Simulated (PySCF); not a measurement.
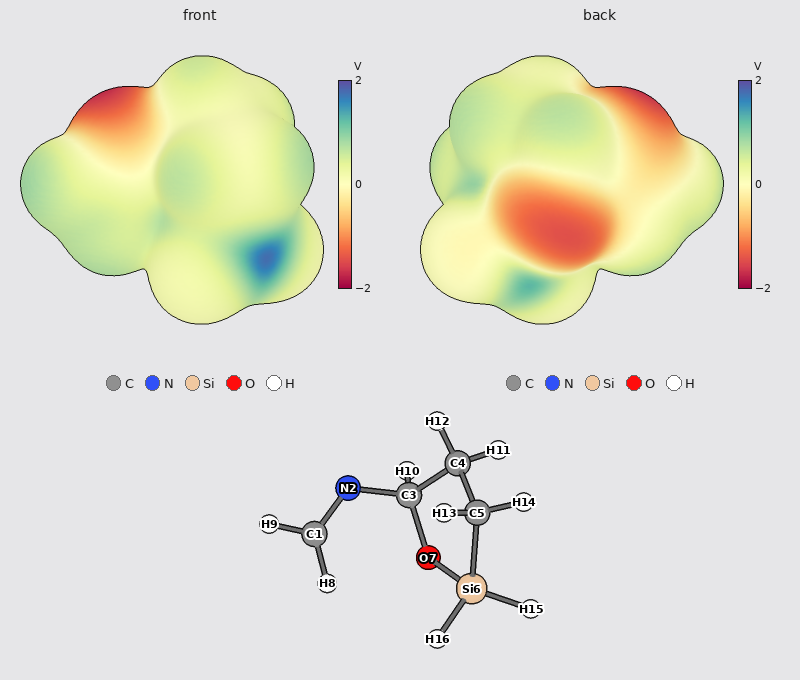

*C4H9NOSi. The molecular electrostatic potential painted on the density surface at 0.002 e/bohr³, seen from the front and from behind; the colour scale runs from red (negative) to blue (positive). The bare structure is drawn below in the same view.*

Geometry: GFN2-xTB.

Theory: PBE0/pcSseg-1, SCF density, gas phase, non-relativistic in PySCF 2.14.0.

```xyz
16

C     2.0820    0.8005    0.9238
N     1.6889   -0.3709    0.7267
C     0.7342   -0.7092   -0.2693
C    -0.4939   -1.3351    0.4186
C    -1.4149   -0.1833    0.8173
Si   -1.0924    1.0636   -0.5881
O     0.2978    0.3572   -1.0801
H     1.7641    1.6704    0.3469
H     2.7974    0.9635    1.7170
H     1.2262   -1.4413   -0.9243
H    -0.9976   -1.9770   -0.3051
H    -0.1706   -1.9395    1.2652
H    -1.1123    0.2216    1.7833
H    -2.4427   -0.5228    0.9151
H    -2.0366    0.9897   -1.6957
H    -0.8374    2.4213   -0.1132
```

Where is the surface potential most negative and most positive?

Answer. The most negative region (about −1.6 V) lies over N2, the most positive (about +1.6 V) over Si6. N2 is a likely acceptor of a hydrogen bond.

Cost: the PBE0/pcSseg-1 NMR shielding run behind this (16 atoms in its input) took 1.7 min on one thread of Intel Xeon at 2.5 GHz, with a peak memory of 0.77 GiB. The host was shared with other jobs.
